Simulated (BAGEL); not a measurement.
# RI-MP2/def2-TZVPPD (density fitting with qzvpp-jkfit) run of BH3 (borane)

Aim: the energy change on altering one bond length of BH3 (borane) at RI-MP2/def2-TZVPPD (density fitting with qzvpp-jkfit), from 2 runs. 

Program for the calculation: BAGEL 1.2.2.

15 further runs of the same task are left out: 15 set aside as unsound or not needed.

## (1) The molecule

BH3 has 4 atoms, charge 0, and is taken as a singlet. As SMILES, `B`. The coordinates come from a PBE0-D4/def2-TZVP relaxation.

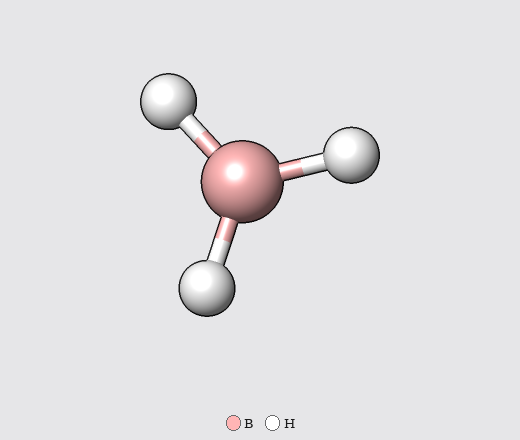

The structure, seen from a chosen angle (boron pink, hydrogen white).

## (2) The energy at RI-MP2/def2-TZVPPD (density fitting with qzvpp-jkfit)

mp2.json

```json
{ "bagel" : [

{
  "title" : "molecule",
  "basis" : "def2-tzvppd.json",
  "df_basis" : "qzvpp-jkfit",
  "angstrom" : true,
  "geometry" : [
    { "atom" : "B", "xyz" : [    0.013900,   -0.015100,   -0.005100 ] },
    { "atom" : "H", "xyz" : [    0.982200,    0.381700,    0.568800 ] },
    { "atom" : "H", "xyz" : [   -0.276200,   -1.171800,    0.043000 ] },
    { "atom" : "H", "xyz" : [   -0.664400,    0.744900,   -0.626900 ] }
  ]
},
{
  "title" : "hf"
},
{
  "title" : "mp2",
  "ncore" : 1
}

]}
```

The basis set def2-TZVPPD is read from a file made from the Basis Set Exchange's data (not shown).

Started as:

```bash
$ BAGEL_NUM_THREADS=1 BAGEL mp2.json > mp2.out
```

Log:

```text
* using 1 threads per process

  ===============================================================
  ===============================================================

  *** Geometry ***

  { "atom" : "B", "xyz" : [      0.026267,     -0.028535,     -0.009638 ] },
  { "atom" : "H", "xyz" : [      1.856089,      0.721308,      1.074876 ] },
  { "atom" : "H", "xyz" : [     -0.521942,     -2.214381,      0.081258 ] },
  { "atom" : "H", "xyz" : [     -1.255534,      1.407657,     -1.184669 ] },

  Number of auxiliary basis functions:      129

  Since a DF basis is specified, we compute 2- and 3-index integrals:
    o Being stored without compression. Storage requirement is 0.008 GB

  Number of basis functions:       88
  Number of electrons      :        8

    * METHOD: MOLECULE                             0.03

  *** RHF ***

  === Nuclear Repulsion ===
     7.4188382348

      * DIIS with orbital gradients will be used.

  === RHF iteration (def2-tzvppd.json) ===
      0        -26.37638860          0.01190640           0.00
      1        -26.39895368          0.00296657           0.00
      2        -26.40064843          0.00022388           0.00
      3        -26.40065968          0.00004319           0.00
      4        -26.40066012          0.00000619           0.00
      5        -26.40066012          0.00000063           0.00
      6        -26.40066012          0.00000009           0.00
      7        -26.40066012          0.00000001           0.00
    * SCF iteration converged.

    * Permanent dipole moment:
           (   -0.000026,     0.000014,     0.000069) a.u.

    * METHOD: HF                                   0.06

  *** RHF ***

  === Nuclear Repulsion ===
     7.4188382348

      * DIIS with orbital gradients will be used.

  === RHF iteration (def2-tzvppd.json) ===
      0        -26.40066012          0.00000000           0.00
    * SCF iteration converged.

    * Permanent dipole moment:
           (   -0.000026,     0.000014,     0.000069) a.u.

  === DF-MP2 calculation ===

    * freezing 1 orbital
    * 3-index integral transformation done
    * assembly done

      MP2 correlation energy:   -0.1127028995      0.00

      MP2 total energy:        -26.5133630236

    * METHOD: MP2                                  0.01

  ===============================================================
```

It took 0.22 s on 1 thread of Arm Neoverse V2, shared host.

## (3) The distorted shape

input.json

```json
{ "bagel": [

{
  "title": "molecule",
  "basis": "def2-tzvppd.json",
  "df_basis": "qzvpp-jkfit",
  "angstrom": true,
  "geometry": [
    { "atom": "B", "xyz": [       0.158940,       0.563211,      -0.029148 ] },
    { "atom": "H", "xyz": [       1.127240,       0.960011,       0.544752 ] },
    { "atom": "H", "xyz": [      -0.276200,      -1.171800,       0.043000 ] },
    { "atom": "H", "xyz": [      -0.519360,       1.323211,      -0.650948 ] }
  ]
},

{
  "title": "hf"
},

{
  "title": "mp2",
  "ncore": 1
}

]}
```

The basis set def2-TZVPPD is read from a file made from the Basis Set Exchange's data (not shown).

Started as:

```bash
$ BAGEL_NUM_THREADS=1 BAGEL input.json > input.out
```

Log:

```text
* using 1 threads per process

  ===============================================================
  ===============================================================

  *** Geometry ***

  { "atom" : "B", "xyz" : [      0.300353,      1.064315,     -0.055082 ] },
  { "atom" : "H", "xyz" : [      2.130175,      1.814158,      1.029432 ] },
  { "atom" : "H", "xyz" : [     -0.521942,     -2.214381,      0.081258 ] },
  { "atom" : "H", "xyz" : [     -0.981448,      2.500506,     -1.230113 ] },

  Number of auxiliary basis functions:      129

  Since a DF basis is specified, we compute 2- and 3-index integrals:
    o Being stored without compression. Storage requirement is 0.008 GB

  Number of basis functions:       88
  Number of electrons      :        8

    * METHOD: MOLECULE                             0.03

  *** RHF ***

  === Nuclear Repulsion ===
     6.5748026544

      * DIIS with orbital gradients will be used.

  === RHF iteration (def2-tzvppd.json) ===
      0        -26.29923973          0.01031746           0.00
      1        -26.32437394          0.00298692           0.00
      2        -26.32672114          0.00029134           0.00
      3        -26.32674684          0.00006746           0.00
      4        -26.32674852          0.00000694           0.00
      5        -26.32674854          0.00000137           0.00
      6        -26.32674854          0.00000027           0.00
      7        -26.32674854          0.00000004           0.00
      8        -26.32674854          0.00000001           0.00
    * SCF iteration converged.

    * Permanent dipole moment:
           (   -0.113643,    -0.453065,     0.018886) a.u.

    * METHOD: HF                                   0.07

  *** RHF ***

  === Nuclear Repulsion ===
     6.5748026544

      * DIIS with orbital gradients will be used.

  === RHF iteration (def2-tzvppd.json) ===
      0        -26.32674854          0.00000000           0.00
    * SCF iteration converged.

    * Permanent dipole moment:
           (   -0.113643,    -0.453065,     0.018886) a.u.

  === DF-MP2 calculation ===

    * freezing 1 orbital
    * 3-index integral transformation done
    * assembly done

      MP2 correlation energy:   -0.1143658464      0.00

      MP2 total energy:        -26.4411143844

    * METHOD: MP2                                  0.01

  ===============================================================
```

Wall time 0.24 s (1 thread of Arm Neoverse V2, shared host).

## (4) What came out

Level: RI-MP2/def2-TZVPPD (density fitting with qzvpp-jkfit), 1 core orbital frozen.

```
                                                         quantity         value
                                        first shape: total energy  -26.51336 Eh
          first shape: correlation energy (1 core orbital frozen)    -112.7 mEh
                                    distorted shape: total energy  -26.44111 Eh
      distorted shape: correlation energy (1 core orbital frozen)    -114.4 mEh
energy change with the B1–H3 bond stretched from 1.193 to 1.790 Å      1.966 eV
```

One bond (distorted shape) is far stretched, which a spin-restricted single reference describes badly; perturbation theory on it can break down and give far too much correlation. With the B1–H3 bond stretched from 1.193 to 1.790 Å the energy rises by 1.97 eV (45 kcal/mol). The first shape isn't relaxed at this level, so the change isn't measured from a minimum. A restricted reference can't describe the breaking bond well at this length.
